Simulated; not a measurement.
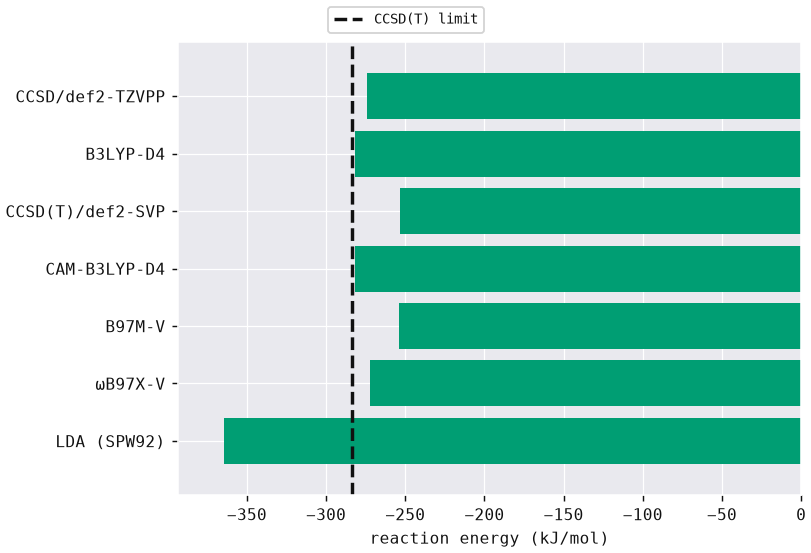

Electronic reaction energy of MgHCl ([MgH][Cl]) + F ([F]) [doublet] → MgCl ([Mg][Cl]) [doublet] + HF (F) (SMILES in brackets) at several levels (functionals in def2-TZVPP unless a basis is named), isolated molecules at PBE0-D4 triple-zeta geometries, minima by their frequencies, no zero-point or thermal terms. The line is frozen-core CCSD(T) at the basis limit (MP2 extrapolated from triple and quadruple zeta, plus CCSD(T) less MP2 in a smaller set). The distance of CCSD/def2-TZVPP and CCSD(T)/def2-SVP to the limit includes basis error.

Which level comes closest to the line (CCSD(T) limit), and which misses most?

Answer. Closest B3LYP-D4 (−281.6 kJ/mol), against −283.6 kJ/mol; farthest LDA (SPW92) (−364.4 kJ/mol).

Give the values.

Answer.
| level | kJ/mol | less CCSD(T) limit |
| --- | --- | --- |
| CCSD/def2-TZVPP | −274.2 | 9.4 |
| B3LYP-D4 | −281.6 | 2.0 |
| CCSD(T)/def2-SVP | −253.6 | 30.0 |
| CAM-B3LYP-D4 | −281.5 | 2.1 |
| B97M-V | −253.8 | 29.8 |
| ωB97X-V | −272.4 | 11.2 |
| LDA (SPW92) | −364.4 | −80.8 |
| CCSD(T) limit | −283.6 | 0.0 |

Known limits of this run: outer-core shells are correlated without core-valence functions, which makes the correlated values less sure.
